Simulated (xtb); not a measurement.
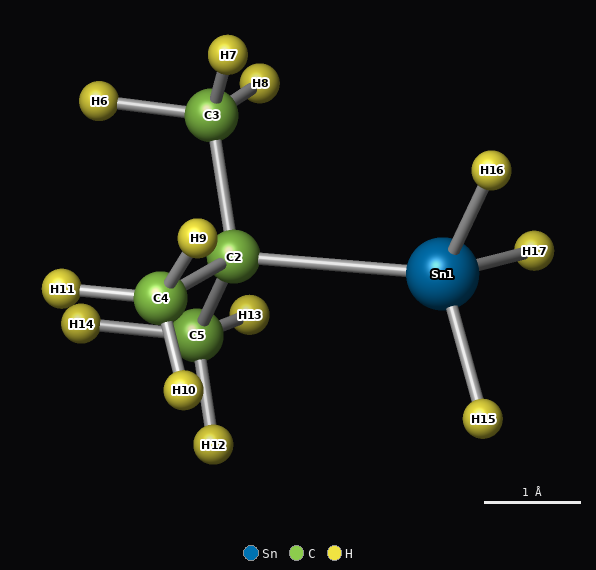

The input geometry (ball-and-stick view, seen at a tilt; atoms are numbered from 1 in the order of the input). Sticks mark near contacts.

Run report: C4H12Sn, geometry relaxation (part 1 of 3)

C4H12Sn (Sn(tBu)H3), SMILES [H][Sn]([H])([H])[C](C)(C)C, computed with GFN2-xTB (xtb 6.7.1).

## Input (struc.tmol)
```
$coord
     -0.019426384561      0.141616075779     -3.778431797144  sn
      0.013360363701     -0.113251286649      0.422051432674  c
     -2.686548042335      0.356761395068      1.200675287803  c
      1.676451634201      2.136297589367      1.437628046570  c
      0.970846796526     -2.648980286978      1.265625174707  c
     -2.726496852610      0.369365868319      3.454098102375  h
     -3.465606534474      2.057968441501      0.822333220392  h
     -3.925868229388     -1.302833882101      0.566861145604  h
      0.886338244233      3.915323557612      0.638991991781  h
      3.453550081799      1.961762484497      0.744495401319  h
      1.678473641154      2.065754113135      3.420215312960  h
      3.109128598324     -2.832586077247      0.650613807447  h
      0.037813419754     -4.012682247553      0.469918195411  h
      1.030033018750     -2.485915819684      3.554688223989  h
      2.793166390287     -0.054461906912     -4.957772077001  h
     -1.503069262266      2.686377966984     -4.787866801136  h
     -1.455845006412     -2.486142586819     -5.159405854498  h
$end
```

## File detailed.inp
```
$opt
   hessian=lindh-d2
$end
```

Run as:
```bash
xtb struc.tmol --input detailed.inp -o normal -P 1 > out.txt 2> xtb.err
```

## Output
```
* xtb version 6.7.1
   ID    Z sym.   atoms
    1   50 sn     1
    2    6 c      2-5
    3    1 h      6-17

           -------------------------------------------------
          |                Calculation Setup                |
           -------------------------------------------------

          program call               : xtb struc.tmol --input detailed.inp -o normal -P 1
          coordinate file            : struc.tmol
          omp threads                :                     1

           -------------------------------------------------
          |                 G F N 2 - x T B                 |
           -------------------------------------------------

      * Hamiltonian:
        H0-scaling (s, p, d)           1.850000    2.230000    2.230000
        zeta-weighting                 0.500000
      * Dispersion:
        s8                             2.700000
        a1                             0.520000
        a2                             5.000000
        s9                             5.000000
      * Repulsion:
        kExp                           1.500000    1.000000
        rExp                           1.000000
      * Coulomb:
        alpha                          2.000000
        third order                    shell-resolved
        anisotropic                    true
        a3                             3.000000
        a5                             4.000000
        cn-shift                       1.200000
        cn-exp                         4.000000
        max-rad                        5.000000

          ...................................................
          :                      SETUP                      :
          :.................................................:
          :  # basis functions                  38          :
          :  # atomic orbitals                  37          :
          :  # shells                           23          :
          :  # electrons                        32          :
          :  max. iterations                   250          :
          :  Hamiltonian                  GFN2-xTB          :
          :  restarted?                      false          :
          :  GBSA solvation                  false          :
          :  PC potential                    false          :
          :  electronic temp.          300.0000000     K    :
          :  accuracy                    1.0000000          :
          :  -> integral cutoff          0.2500000E+02      :
          :  -> integral neglect         0.1000000E-07      :
          :  -> SCF convergence          0.1000000E-05 Eh   :
          :  -> wf. convergence          0.1000000E-03 e    :
          :  Broyden damping             0.4000000          :
          :  net charge                          0          :
          :  unpaired electrons                  0          :
          ...................................................

 iter      E             dE          RMSdq      gap      omega  full diag
   1    -16.8107509 -0.168108E+02  0.416E+00    5.68       0.0  T
   2    -16.8611845 -0.504336E-01  0.106E+01    5.79       1.0  T
   3    -16.8050903  0.560942E-01  0.125E+01    5.92       1.0  T
   4    -16.9141096 -0.109019E+00  0.413E+00    5.62       1.0  T
   5    -16.9341737 -0.200640E-01  0.241E-01    5.56       1.0  T
   6    -16.9342273 -0.536228E-04  0.266E-01    5.58       1.0  T
   7    -16.9342655 -0.382479E-04  0.722E-02    5.59       1.0  T
   8    -16.9342802 -0.147063E-04  0.324E-02    5.58       1.0  T
   9    -16.9342810 -0.744081E-06  0.497E-03    5.58       4.9  T
  10    -16.9342810 -0.390711E-07  0.217E-03    5.58      11.2  T
  11    -16.9342810 -0.807222E-08  0.135E-03    5.58      18.0  T
  12    -16.9342810 -0.252872E-08  0.505E-04    5.58      48.0  T
  13    -16.9342810 -0.215387E-09  0.162E-04    5.58     149.5  T

   *** convergence criteria satisfied after 13 iterations ***

         #    Occupation            Energy/Eh            Energy/eV
      -------------------------------------------------------------
         1        2.0000           -0.7645800             -20.8053
       ...           ...                  ...                  ...
        10        2.0000           -0.4674856             -12.7209
        11        2.0000           -0.4575931             -12.4517
        12        2.0000           -0.4489014             -12.2152
        13        2.0000           -0.4465652             -12.1517
        14        2.0000           -0.4384634             -11.9312
        15        2.0000           -0.4345733             -11.8253
        16        2.0000           -0.3940108             -10.7216 (HOMO)
        17                         -0.1888208              -5.1381 (LUMO)
        18                         -0.1458708              -3.9693
        19                         -0.1319857              -3.5915
        20                         -0.1055240              -2.8715
        21                         -0.0442724              -1.2047
       ...                                ...                  ...
        37                          0.7643580              20.7992
      -------------------------------------------------------------
                  HL-Gap            0.2051899 Eh            5.5835 eV
             Fermi-level           -0.2914158 Eh           -7.9298 eV

 SCC (total)                   0 d,  0 h,  0 min,  0.009 sec
 SCC setup                      ...        0 min,  0.000 sec (  1.064%)
 Dispersion                     ...        0 min,  0.000 sec (  0.929%)
 classical contributions        ...        0 min,  0.000 sec (  0.277%)
 integral evaluation            ...        0 min,  0.001 sec ( 13.802%)
 iterations                     ...        0 min,  0.005 sec ( 51.681%)
 molecular gradient             ...        0 min,  0.003 sec ( 31.117%)
 printout                       ...        0 min,  0.000 sec (  1.035%)

         :::::::::::::::::::::::::::::::::::::::::::::::::::::
         ::                     SUMMARY                     ::
         :::::::::::::::::::::::::::::::::::::::::::::::::::::
         :: total energy             -16.704366824965 Eh    ::
         :: gradient norm              0.255337590011 Eh/a0 ::
         :: HOMO-LUMO gap              5.583502598153 eV    ::
         ::.................................................::
         :: SCC energy               -16.934237905601 Eh    ::
         :: -> isotropic ES            0.003653166619 Eh    ::
         :: -> anisotropic ES          0.004195881980 Eh    ::
         :: -> anisotropic XC          0.009846659818 Eh    ::
         :: -> dispersion             -0.011222246803 Eh    ::
         :: repulsion energy           0.229871080636 Eh    ::
         :: add. restraining           0.000000000000 Eh    ::
         :: total charge               0.000000000000 e     ::
         :::::::::::::::::::::::::::::::::::::::::::::::::::::

      -----------------------------------------------------------
     |                   =====================                   |
     |                        A N C O P T                        |
     |                   =====================                   |
     |               Approximate Normal Coordinate               |
     |                Rational Function Optimizer                |
      -----------------------------------------------------------
      -----------------------------------------------------------
     |                   =====================                   |
     |                        A N C O P T                        |
     |                   =====================                   |
     |               Approximate Normal Coordinate               |
     |                Rational Function Optimizer                |
      -----------------------------------------------------------

          ...................................................
          :                      SETUP                      :
          :.................................................:
          :   optimization level            normal          :
          :   max. optcycles                   200          :
          :   ANC micro-cycles                  20          :
          :   degrees of freedom                45          :
          :.................................................:
          :   RF solver                   davidson          :
          :   write xtbopt.log                true          :
          :   linear?                        false          :
          :   energy convergence         0.5000000E-05 Eh   :
          :   grad. convergence          0.1000000E-02 Eh/α :
          :   maxmium RF displ.          1.0000000          :
          :   Hlow (freq-cutoff)         0.1000000E-01      :
          :   Hmax (freq-cutoff)         5.0000000          :
          :   S6 in model hess.         20.0000000          :
          ...................................................

generating ANC from exact Hessian ...
Using Lindh-Hessian
 Shifting diagonal of input Hessian by    9.9108538107413342E-003
 Lowest  eigenvalues of input Hessian
    0.000000    0.000000    0.000000    0.000000    0.000000    0.000000
    0.010000    0.010576    0.010815    0.011488    0.011785    0.012581
    0.014437    0.014906    0.019327    0.020568    0.021412    0.021822
 Highest eigenvalues
    1.113458    1.127457    1.229801    1.344905    1.386809    1.458369

........................................................................
.............................. CYCLE    1 ..............................
........................................................................

 iter      E             dE          RMSdq      gap      omega  full diag
   1    -16.9342810 -0.169343E+02  0.633E-05    5.58       0.0  T
   2    -16.9342810 -0.248690E-12  0.208E-05    5.58    1167.4  T
   3    -16.9342810 -0.190425E-11  0.315E-05    5.58     771.1  T
     SCC iter.                  ...        0 min,  0.002 sec
     gradient                   ...        0 min,  0.003 sec
 * total energy  :   -16.7043668 Eh     change       -0.1754330E-10 Eh
   gradient norm :     0.2553376 Eh/α   predicted     0.0000000E+00 (-100.00%)
   displ. norm   :     0.3280686 α      lambda       -0.6224566E-01
   maximum displ.:     0.1325052 α      in ANC's #31, #25, #42, ...

........................................................................
.............................. CYCLE    2 ..............................
........................................................................

 iter      E             dE          RMSdq      gap      omega  full diag
   1    -16.9519764 -0.169520E+02  0.727E-01    5.75       0.0  T
   2    -16.9522752 -0.298816E-03  0.451E-01    5.75       1.0  T
   3    -16.9522684  0.677907E-05  0.102E-01    5.75       1.0  T
   4    -16.9522867 -0.183362E-04  0.757E-02    5.75       1.0  T
   5    -16.9523077 -0.209990E-04  0.241E-02    5.75       1.0  T
   6    -16.9523084 -0.695353E-06  0.107E-02    5.75       2.3  T
   7    -16.9523086 -0.165692E-06  0.590E-03    5.75       4.1  T
   8    -16.9523087 -0.896725E-07  0.106E-03    5.75      22.9  T
   9    -16.9523087 -0.270518E-09  0.524E-04    5.75      46.3  T
  10    -16.9523087 -0.280529E-09  0.187E-04    5.75     129.9  T
     SCC iter.                  ...        0 min,  0.003 sec
     gradient                   ...        0 min,  0.003 sec
 * total energy  :   -16.7451006 Eh     change       -0.4073382E-01 Eh
   gradient norm :     0.0820022 Eh/α   predicted    -0.3447253E-01 ( -15.37%)
   displ. norm   :     0.2480742 α      lambda       -0.1322549E-01
   maximum displ.:     0.0832470 α      in ANC's #34, #6, #19, ...

........................................................................
.............................. CYCLE    3 ..............................
........................................................................

 iter      E             dE          RMSdq      gap      omega  full diag
   1    -16.9667456 -0.169667E+02  0.438E-01    5.71       0.0  T
   2    -16.9668087 -0.630596E-04  0.280E-01    5.71       1.0  T
   3    -16.9667473  0.613145E-04  0.180E-01    5.72       1.0  T
   4    -16.9668371 -0.897127E-04  0.531E-02    5.72       1.0  T
   5    -16.9668378 -0.777525E-06  0.407E-02    5.72       1.0  T
   6    -16.9668391 -0.127125E-05  0.172E-02    5.72       1.4  T
   7    -16.9668394 -0.270199E-06  0.968E-03    5.72       2.5  T
   8    -16.9668395 -0.934082E-07  0.224E-03    5.72      10.8  T
   9    -16.9668395 -0.278524E-08  0.865E-04    5.72      28.1  T
  10    -16.9668395 -0.731589E-09  0.159E-04    5.72     152.7  T
     SCC iter.                  ...        0 min,  0.004 sec
     gradient                   ...        0 min,  0.003 sec
 * total energy  :   -16.7511505 Eh     change       -0.6049827E-02 Eh
   gradient norm :     0.0166080 Eh/α   predicted    -0.7019698E-02 (  16.03%)
   displ. norm   :     0.1413272 α      lambda       -0.9131400E-03
   maximum displ.:     0.0876909 α      in ANC's #8, #6, #7, ...

........................................................................
.............................. CYCLE    4 ..............................
........................................................................

 iter      E             dE          RMSdq      gap      omega  full diag
   1    -16.9628338 -0.169628E+02  0.480E-01    5.66       0.0  T
   2    -16.9628686 -0.348462E-04  0.279E-01    5.66       1.0  T
   3    -16.9628629  0.573411E-05  0.861E-02    5.65       1.0  T
   4    -16.9628724 -0.950194E-05  0.237E-02    5.65       1.0  T
   5    -16.9628727 -0.334535E-06  0.154E-02    5.65       1.6  T
   6    -16.9628731 -0.396717E-06  0.625E-03    5.65       3.9  T
   7    -16.9628733 -0.170337E-06  0.165E-03    5.65      14.7  T
   8    -16.9628733 -0.227017E-08  0.300E-04    5.65      80.8  T
   9    -16.9628733 -0.769589E-10  0.664E-05    5.65     365.3  T
     SCC iter.                  ...        0 min,  0.003 sec
     gradient                   ...        0 min,  0.003 sec
 * total energy  :   -16.7514431 Eh     change       -0.2926232E-03 Eh
   gradient norm :     0.0054464 Eh/α   predicted    -0.4656880E-03 (  59.14%)
   displ. norm   :     0.0962316 α      lambda       -0.2572223E-03
   maximum displ.:     0.0650719 α      in ANC's #8, #4, #2, ...
```

Time and hardware: the xtb run behind this (17 atoms in its input) needed 0.13 s of wall time on one thread of Intel Xeon at 2.7 GHz. The host was shared with other jobs, which can slow a run.
